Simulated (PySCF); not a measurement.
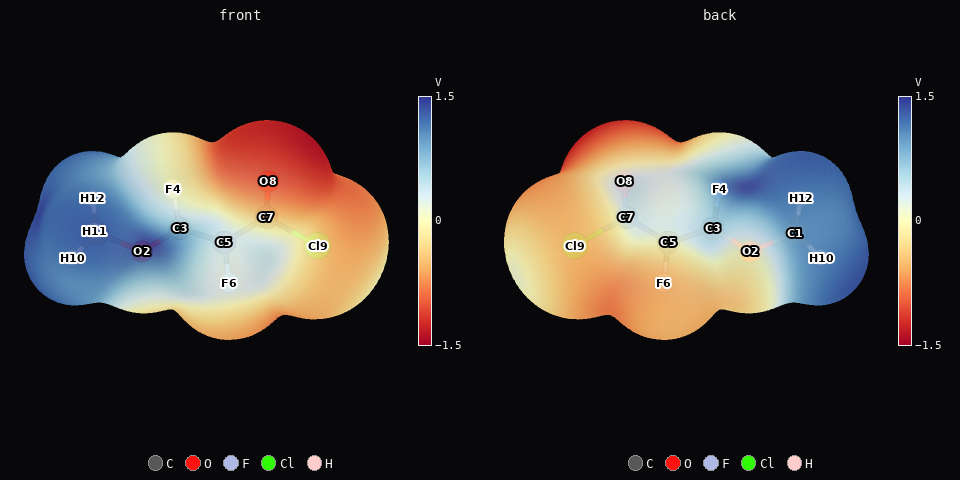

*C4H3ClF2O2 (SMILES CO/C(F)=C(\F)C(=O)Cl). The electrostatic potential painted on the density surface at 0.001 e/bohr³, seen from the front and from behind; red is negative and blue positive.*

Geometry: GFN2-xTB.

These are results of PBE0/def2-SVPD, SCF density, gas phase (PySCF 2.14.0), not measurements.

```xyz
12

C    -2.3087    0.0467   -0.3987
O    -1.1782    0.2049    0.4521
C     0.0156   -0.0132   -0.0457
F     0.0619   -0.3700   -1.3257
C     1.1654    0.1053    0.6650
F     1.0524    0.4701    1.9585
C     2.4903   -0.1339    0.1226
O     2.7611   -0.4585   -0.9918
Cl    3.7471    0.1130    1.3298
H    -3.1704    0.2749    0.2232
H    -2.2604    0.7375   -1.2431
H    -2.3749   -0.9774   -0.7721
```

### Which sites attract a positive test charge, and which a negative one?

A positive charge is drawn to the negative regions and a negative charge to the positive ones. The most negative region (about −1.4 V) lies over O8, the most positive (about +1.4 V) over C1, C3, H11 and H12. O8 is a likely acceptor of a hydrogen bond.

The TDDFT PBE0/def2-SVPD run behind this (12 atoms in its input) took 39 s of wall time on one thread of Arm Neoverse V2, with a peak memory of 0.86 GiB. The host was shared, so the time is rough.
